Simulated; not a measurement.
## Energy of GaSbCO along a shift of atoms along one path

System: GaSbCO (slab, 4 atoms in the cell).
Method: DFT PBE+D3(BJ), scalar-relativistic, plane waves, PAW, PAW set soft_1, no spin polarisation.

The 5 runs differ only in the geometry, by a shift of atoms along one path in a fixed cell. The shift s is measured from run 3: O3 moves along the Cartesian direction (1.00, 0.00, 0.00), and C4 with it in fixed proportion.

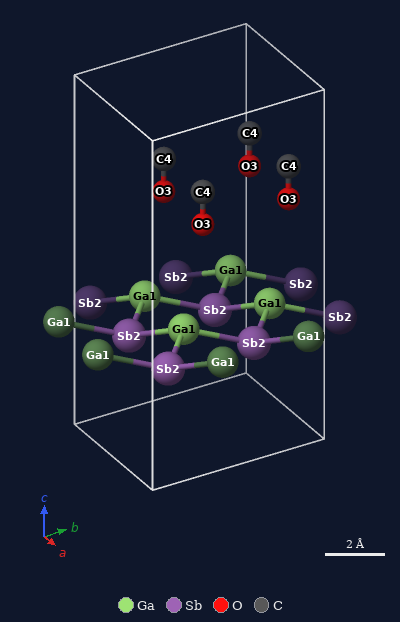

Figure 1. The structure of run 3 (ball-and-stick view of the 2 × 2 repeat of the cell, with the vacuum cut short, seen slightly off an axis; neighbours outside the cell are drawn fainter; atoms are numbered from 1 in the order of the input).

## Input of run 3
```yaml
crystal:
  lattice:
    - [4.3491655207, 0.0, 0.0]
    - [-2.1745827604, 3.7664878262, 0.0]
    - [0.0, 0.0, 19.6551453226]
  atoms:
    - { symbol: Ga, position: [0.3333333333, 0.6666666667, 0.2393849165] }
    - { symbol: Sb, position: [0.6666666667, 0.3333333333, 0.2035090524] }
    - { symbol: O, position: [0.3333333333, 0.8888888889, 0.4174553374] }
    - { symbol: C, position: [0.3333333333, 0.8888888889, 0.47596419] }
basis:
  ecutwfc: 420
kpoints:
  mp_grid: { grid: [6, 6, 1] }
hamiltonian:
  xc: pbe
  pseudopotentials: { kind: paw, paw: { folder: soft_1 } }
  dispersion: d3bj
scf:
  occupations: { method: gaussian, width: 0.05 }
output:
  forces: true
  eigenvalues: true
efield:
  axis: 3
  dipole_correction: true
  ramp_width: 0.04
```

Command:
```bash
dft run input.yaml --threads 1 --pin off --max-ram 3072MiB --backend cpu --events-out ev --progress --plain --runs-dir out
```

Run 4 differs from it as follows:
```diff
-    - { symbol: O, position: [0.3333333333, 0.8888888889, 0.4174553374] }
-    - { symbol: C, position: [0.3333333333, 0.8888888889, 0.47596419] }
+    - { symbol: O, position: [0.4444444444, 0.8888888889, 0.4174553374] }
+    - { symbol: C, position: [0.4444444444, 0.8888888889, 0.47596419] }
```

## Results, with one run withheld

| run | shift s of O3 (Å) | free energy per atom, from the lowest run given (meV) | gap on the mesh (eV) | force along the path (eV/Å) |
| --- | --- | --- | --- | --- |
| 1 | −1.4497 | 0.00 | 0.94 | −0.001 |
| 2 | −0.4832 | 0.62 | 0.94 | −0.003 |
| 3 | 0.0000 | 0.98 | 0.94 | −0.002 |
| 4 | 0.4832 | ? | ? | ? |
| 5 | 1.9330 | 0.24 | 0.94 | 0.003 |

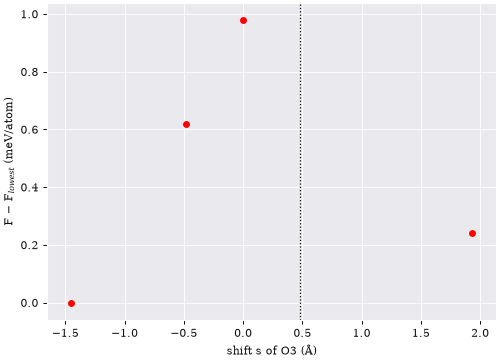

Figure 2. Free energy per atom of the runs given; the dotted line marks run 4.

What should run 4 give?

A quadratic polynomial in the coordinate, fitted to the 4 runs given, misses them by at most 0.10 meV per atom. With x = s − 0.0000, it reads F = 0.89481 + 0.21875 x − 0.28646 x² (meV per atom). At run 4 it gives 0.93 meV per atom, and the run itself gives 1.12. The slope of the fit gives a force −dF/ds of 0.000 eV/Å along the path (summed over the atoms that move), and the printed forces give 0.000 eV/Å. The fit has no minimum inside this range.

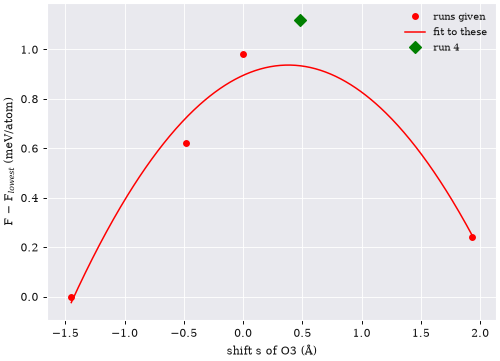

Figure 3. The fit and the withheld run.

## Output, shortened to warnings, some set-up lines, iterations and results (run 4)
```
Basis set: ecut = 420 eV, 6311 PW (Γ), exchange–correlation on 60×60×270 points (8 copies of the dense FFT grid, shifted against one another)
Symmetry: 2 space group operations
k-points: 13 of 36 (time reversal used)
[...]
SCF iter   1: F=—  HF=-11084.962514 eV  |F-HF|=—  |Δ(HF+E_count)|=         —  Δρ=3.51e-2  dr2=2.96e0  ethr=3.10e-3  p=-0.000 e·Å  D=-3.16e-6 V/Å  ΔV_dip=0.00 eV  …
SCF iter   2: F=—  HF=-11084.368565 eV  |F-HF|=—  |Δ(HF+E_count)|=   5.94e-1  Δρ=2.11e-2  dr2=1.13e0  ethr=3.10e-3  p=0.121 e·Å  D=6.82e-2 V/Å  ΔV_dip=-1.34 eV  …
SCF iter   3: F=—  HF=-11084.210230 eV  |F-HF|=—  |Δ(HF+E_count)|=   1.58e-1  Δρ=1.17e-2  dr2=4.11e-1  ethr=2.98e-3  p=-0.009 e·Å  D=-5.30e-3 V/Å  ΔV_dip=0.10 eV  …
SCF iter   4: F=—  HF=-11084.130424 eV  |F-HF|=—  |Δ(HF+E_count)|=   7.98e-2  Δρ=2.90e-3  dr2=2.68e-2  ethr=1.08e-3  p=0.011 e·Å  D=5.98e-3 V/Å  ΔV_dip=-0.12 eV  …
SCF iter   5: F=—  HF=-11084.126853 eV  |F-HF|=—  |Δ(HF+E_count)|=   3.57e-3  Δρ=9.22e-4  dr2=5.70e-3  ethr=7.05e-5  p=0.035 e·Å  D=1.96e-2 V/Å  ΔV_dip=-0.39 eV  …
SCF iter   6: F=—  HF=-11084.126138 eV  |F-HF|=—  |Δ(HF+E_count)|=   7.15e-4  Δρ=2.40e-4  dr2=1.38e-4  ethr=1.50e-5  p=0.029 e·Å  D=1.65e-2 V/Å  ΔV_dip=-0.32 eV  …
SCF iter   7: F=—  HF=-11084.126219 eV  |F-HF|=—  |Δ(HF+E_count)|=   8.09e-5  Δρ=9.59e-5  dr2=2.12e-5  ethr=3.62e-7  p=0.029 e·Å  D=1.62e-2 V/Å  ΔV_dip=-0.32 eV  …
SCF iter   8: F=—  HF=-11084.126341 eV  |F-HF|=—  |Δ(HF+E_count)|=   1.22e-4  Δρ=2.62e-5  dr2=2.59e-6  ethr=5.58e-8  p=0.029 e·Å  D=1.61e-2 V/Å  ΔV_dip=-0.32 eV  …
SCF iter   9: F=—  HF=-11084.126341 eV  |F-HF|=—  |Δ(HF+E_count)|=   6.90e-7  Δρ=8.27e-6  dr2=1.63e-7  ethr=6.82e-9  p=0.029 e·Å  D=1.62e-2 V/Å  ΔV_dip=-0.32 eV  …
SCF iter  10: F=-11084.126342 eV  HF=-11084.126342 eV  |F-HF|=6.86e-9  |Δ(HF+E_count)|=   1.73e-7  Δρ=1.46e-6  dr2=5.47e-9  ethr=2.63e-10  p=0.029 e·Å  D=1.62e-2 V/Å  …
SCF 1 converged in 10 iterations: F = -11084.126342 eV  dr2 = 5.47e-9
SCF converged after 10 iterations
Free energy (F): -11084.126342 eV
Harris-Foulkes:  -11084.126342 eV  (|F-HF|=6.86e-9)
Internal energy: -11084.126342 eV  (E = F + TS)
E sigma→0 (E₀):  -11084.126342 eV
Fermi energy:    -1.560483 eV
Dipole field:    D = 0.016212 V/Å  (p = 0.028846 e·Å, saw-weighted, corrected)
Work function:   Φ+ = 4.3545 eV   Φ− = 4.6732 eV
Levels:          The Fermi level and band energies are counted from a zero that moves with the ramp; work functions are not
--- Per-component energies (eV) ---
  E_band       = -641.947490
  E_kinetic    = 516.169662
  E_local      = -16472.729436  (includes V_loc(G=0)·N_el)
  E_nonlocal   = 374.095910
  E_hartree    = 8018.465580
  E_xc         = -274.204563
  E_vxc        = -286.733113  (∫ρ·V_xc dr)
  E_paw        = -6795.029563  (= ΣΔE_a)
  E_vpaw       = -810.426391  (= ΣTr[D̂ρ^β])
  E_aug_tail   = 0.000705  (compensation charges beyond the density's cutoff)
  E_efield     = 0.000234  (sawtooth field / dipole correction)
  E_vefield    = 0.745058  (∫n·V_field dr)
  E_ewald      = 3549.480944
  E_disp       = -0.375812  (pairwise vdW)
  E_smearing   = -0.000000  (= −TS)
  E_closure    = -0.000000  (closes the sum)
  Σ components = -11084.126342   (vs F -11084.126342, Δ=0.00e0)
--- Forces (eV/Å), atoms counted from 1 ---
  atom   1  Ga     0.00000000    -0.00251784     0.00904252
  atom   2  Sb    -0.00000000     0.00787951    -0.00117298
  atom   3  O      0.00000000    -0.00909397     1.52068834
  atom   4  C     -0.00000000     0.00373358    -1.52858952
  max |Σ_I F_I| component: 3.16e-5 eV/Å
```

Time and hardware: 5 timed runs behind this (PBE+D3(BJ) single point; inputs of 4 atoms) took 6.4 to 11 s of wall time each (median 11 s), on one thread of Intel Xeon 6975P-C (Granite Rapids). The hosts were shared with other jobs. The program was a development build.
